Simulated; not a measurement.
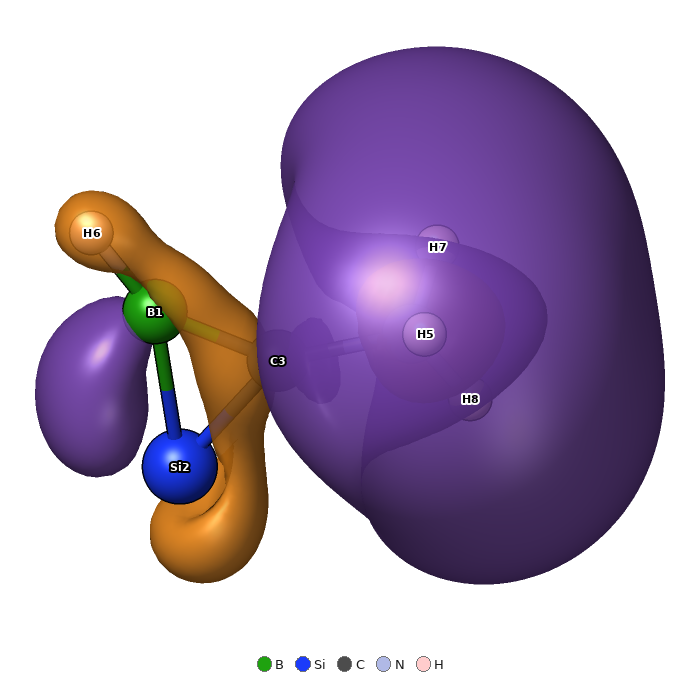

The picture shows: CH$_{4}$BNSi. The LUMO at ±0.06 Å⁻³ᐟ² (orange and purple are the two phases), seen at a tilt.

Geometry: PBE0-D4/def2-TZVP.

All numbers below come from RKS PBE0-D4/def2-TZVPP.

| atom | x (Å) | y (Å) | z (Å) |
| --- | --- | --- | --- |
| B | -0.5819 | 1.1336 | 0.2047 |
| Si | -2.2621 | 0.0438 | 0.3242 |
| C | -0.5250 | -0.2948 | 0.2062 |
| N | 0.4743 | -1.4056 | 0.1417 |
| H | 1.1290 | -1.3481 | 0.9233 |
| H | 0.0088 | 2.1659 | 0.1600 |
| H | 1.0219 | -1.3496 | -0.7185 |
| H | 0.0101 | -2.3176 | 0.1730 |

> What is the character of this orbital?

By Hirshfeld shares it lies mainly on H5 (about 25 %), H7 (about 25 %), H8 (about 20 %) and N4 (about 20 %). Its energy is −0.63 eV.

Timing: the PBE0-D4/def2-TZVPP run behind this (8 atoms in its input) needed 2.8 s of wall time on 2 threads of Arm Neoverse V1. The host was shared with other jobs. The program was a development build.
